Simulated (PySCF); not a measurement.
# NH+ (SMILES [NH+]) at UM06-2X/def2-SVP

What is the energy change on altering one bond length of NH+ at UM06-2X/def2-SVP? 

The results are computed with PySCF 2.14.0.

## Step 1: The molecule

The species is NH+ (2 atoms), meant as a doublet with charge +1. SMILES: `[NH+]`. Geometry: relaxed at GFN2-xTB.

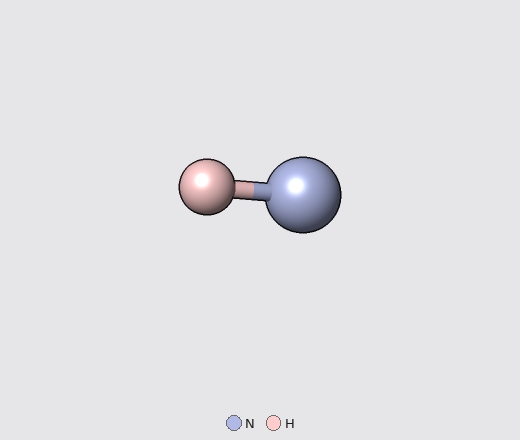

Viewed from a chosen angle; nitrogen light blue, hydrogen pink.

## Step 2: The energy at UM06-2X/def2-SVP

Contents of calc.py:

```python
from pyscf import gto, dft

mol = gto.M(
    atom=[
    ('N', (0.000000, 0.000000, 0.000000)),
    ('H', (0.000000, 0.000000, 1.092650)),
],
    verbose=3,
    max_memory=1860,
    spin=1,
    basis='def2-svp',
    charge=1,
)

ks = dft.UKS(mol)
ks.xc = 'm06-2x'
ks.conv_tol = 1e-10
ks.grids.level = 5
ks.kernel()
if not ks.converged:
    ks = ks.newton().run(ks.mo_coeff, ks.mo_occ)

etot = ks.e_tot
print('E = %.10f Eh' % etot)
```

Command:

```
$ OMP_NUM_THREADS=1 python calc.py
```

Output:

```text
converged SCF energy = -54.6516550892414  <S^2> = 0.75218327  2S+1 = 2.0021821
E = -54.6516550892 Eh
```

Run time: 3.9 s. Hardware: 1 thread of Arm Neoverse V1, shared host; peak memory 0.19 GiB.

## Step 3: The distorted shape, same level

Contents of job.py:

```python
from pyscf import gto, dft

mol = gto.M(
    atom=[
    ('N', (0.000000, 0.000000, -1.311150)),
    ('H', (0.000000, 0.000000, 1.092650)),
],
    charge=1,
    spin=1,
    basis='def2-svp',
    max_memory=1860,
    verbose=3,
)

myscf = dft.UKS(mol)
myscf.xc = 'm06-2x'
myscf.grids.level = 5
myscf.conv_tol = 1e-10
myscf.kernel()
if not myscf.converged:
    myscf = myscf.newton().run(myscf.mo_coeff, myscf.mo_occ)

e_tot = myscf.e_tot
print(f'total energy: {e_tot:.8f} hartree')
```

Command:

```
$ OMP_NUM_THREADS=1 python job.py
```

Output:

```text
WARN: HOMO -0.192825122470241 >= LUMO -0.192825122470242

converged SCF energy = -54.4941767696916  <S^2> = 0.78292062  2S+1 = 2.032654
total energy: -54.49417677 hartree
```

It took 3.9 s on 1 thread of Arm Neoverse V1, shared host; peak memory 0.19 GiB.

## Step 4: Results

Level: UM06-2X/def2-SVP.

| quantity | value |
| --- | --- |
| first shape: total energy | -54.65166 Eh |
| first shape: HOMO energy (highest over α and β) | -24.06 eV |
| first shape: LUMO energy (lowest over α and β) | -15.80 eV |
| first shape: ⟨S²⟩ | 0.752 |
| distorted shape: total energy | -54.49418 Eh |
| distorted shape: HOMO energy (highest over α and β) | -18.63 eV |
| distorted shape: LUMO energy (lowest over α and β) | -13.35 eV |
| distorted shape: ⟨S²⟩ | 0.783 |
| energy change with the N1–H2 bond stretched from 1.093 to 2.404 Å | 4.285 eV |

With the N1–H2 bond stretched from 1.093 to 2.404 Å the energy rises by 4.29 eV (99 kcal/mol). The first shape isn't relaxed at this level, so the change isn't measured from a minimum.
